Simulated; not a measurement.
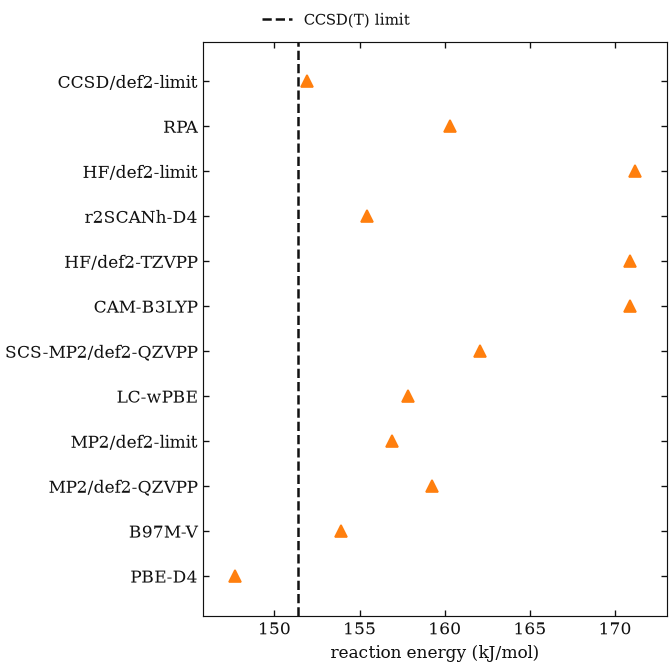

Electronic reaction energy of BGeH₅O (O[BH][GeH3]) + SiH₄O (O[SiH3]) → BGeSiH₇O (O[SiH2][BH][GeH3]) + H₂O (O) (SMILES in brackets) at several levels (functionals in def2-TZVPP unless a basis is named), isolated molecules at PBE0-D4 triple-zeta geometries, minima by their frequencies, no zero-point or thermal terms. The line is frozen-core CCSD(T) at the basis limit (MP2 extrapolated from triple and quadruple zeta, plus CCSD(T) less MP2 in a smaller set). RPA holds a correlation term that converges slowly with the basis, so part of the distance to the limit is basis error. No dispersion term is added to CAM-B3LYP and LC-wPBE. The distance of SCS-MP2/def2-QZVPP and MP2/def2-QZVPP to the limit includes basis error. The limit lies 5.2 kJ/mol from CCSD(T)/def2-TZVPP, so the line itself is uncertain by a part of that.

> What range do the values span, the line included?

From 147.7 kJ/mol (PBE-D4) to 171.2 kJ/mol (HF/def2-limit).

> Give the values.

```
             level  kJ/mol  less CCSD(T) limit
   CCSD/def2-limit   151.9                 0.5
               RPA   160.3                 8.9
     HF/def2-limit   171.2                19.8
        r2SCANh-D4   155.4                 4.0
     HF/def2-TZVPP   170.9                19.5
         CAM-B3LYP   170.9                19.5
SCS-MP2/def2-QZVPP   162.1                10.7
           LC-wPBE   157.9                 6.5
    MP2/def2-limit   156.9                 5.5
    MP2/def2-QZVPP   159.2                 7.8
            B97M-V   153.9                 2.5
            PBE-D4   147.7                −3.7
     CCSD(T) limit   151.4                 0.0
```

Note: no scalar relativity up to krypton; outer-core shells are correlated without core-valence functions, which makes the correlated values less sure; one conformer of each flexible molecule.
